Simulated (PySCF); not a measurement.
C$_{10}$H$_{26}$N$_{2}$Si

Input

```
{"job": {"kind": "uv", "xc": "PBE0", "basis": "def2-SVPD", "ip": false, "nstates": 10}, "charge": 0, "multiplicity": 1}
Si     0.507402    -0.413407     0.817146
C      0.626124    -0.715085     2.673808
H     -0.373150    -0.742433     3.136757
H      1.195295     0.090354     3.163892
H      1.137709    -1.664977     2.900277
C      2.263015    -0.377483     0.140434
H      2.718829    -1.369472     0.289529
H      2.893615     0.355162     0.667640
H      2.299368    -0.142900    -0.933745
N     -0.379731     1.020654     0.373638
C     -0.104294     2.450427     0.466354
C      1.197641     2.791113    -0.260022
C     -1.255896     3.185371    -0.222729
C     -0.009467     2.913771     1.927029
H     -1.376975     0.829683     0.421121
H      1.359221     3.879862    -0.271019
H      2.067217     2.333518     0.231904
H      1.163451     2.430348    -1.298727
H     -1.335188     2.871466    -1.274620
H     -1.109073     4.275614    -0.192594
H     -2.214108     2.962592     0.275440
H      0.829058     2.416607     2.438940
H     -0.932447     2.660454     2.471608
H      0.146982     4.002049     2.001172
N     -0.466542    -1.735689     0.238801
C     -0.693669    -2.244049    -1.111406
C      0.394812    -3.254510    -1.499047
C     -2.059502    -2.934822    -1.135727
C     -0.698121    -1.095330    -2.118572
H     -0.610120    -2.462925     0.933022
H      0.220360    -3.679527    -2.500621
H      1.384783    -2.773938    -1.497062
H      0.422016    -4.087144    -0.777804
H     -2.088414    -3.765535    -0.411256
H     -2.283236    -3.350749    -2.130371
H     -2.852291    -2.221553    -0.865093
H      0.271120    -0.575706    -2.142635
H     -1.463788    -0.349647    -1.864252
H     -0.899718    -1.480983    -3.129259
```

Run with:

```sh
OMP_NUM_THREADS=2 python probes_run.py task.json out
```

Geometry: PBE0-D3(BJ)/def2-SVP.

All numbers below come from PBE0/def2-SVPD, SCF density, gas phase (PySCF).

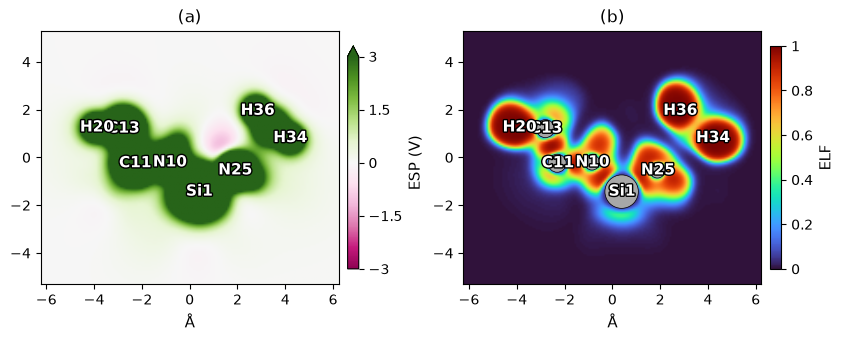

Figure 1. (a) electrostatic potential; (b) electron localisation function on the plane of atoms N10, C11 and C13. Grey discs cover the atomic cores in the ELF map.

Q: What does the map show?

A:
- The plane passes through Si, N, C and H nuclei.
- C–N (1.46 Å): the ELF peaks at about 0.95 between the atoms (a shared electron pair).
- C–C (1.53 Å): the ELF peaks at about 0.95 between the atoms (a shared electron pair).
- Si–N (1.74 Å): the ELF peaks at about 0.90 between the atoms (a shared but strongly polarised pair).
- C–H (1.10 Å): the ELF climbs to about 1 towards the hydrogen, as it does in any bond to H; an ordinary covalent bond to hydrogen.
- In this plane, outside the dense part of the molecule, the potential is most negative (−1.1 V) near N25.

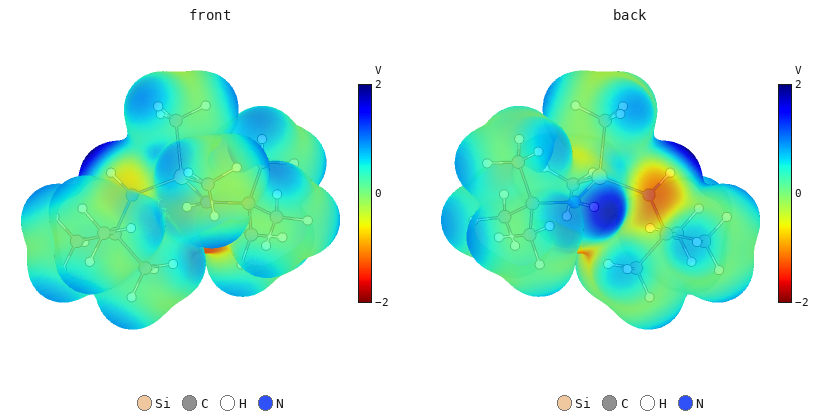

Figure 2. The molecular electrostatic potential painted on the density surface at 0.004 e/bohr³, seen from the front and from behind; red is negative and blue positive.

Q: Describe the electrostatic potential map.

A: The most negative region (about −1.2 V) lies over N10 and N25, the most positive (about +1.7 V) over H15 and H30.

Q: How polar is the molecule by this calculation?

A: Its dipole moment is 0.24 D.

The TDDFT PBE0/def2-SVPD run behind this (39 atoms in its input) took 3.4 min of wall time on 2 threads of AMD EPYC 7R43, with a peak memory of 3.2 GiB. The host was shared, so the time is rough.
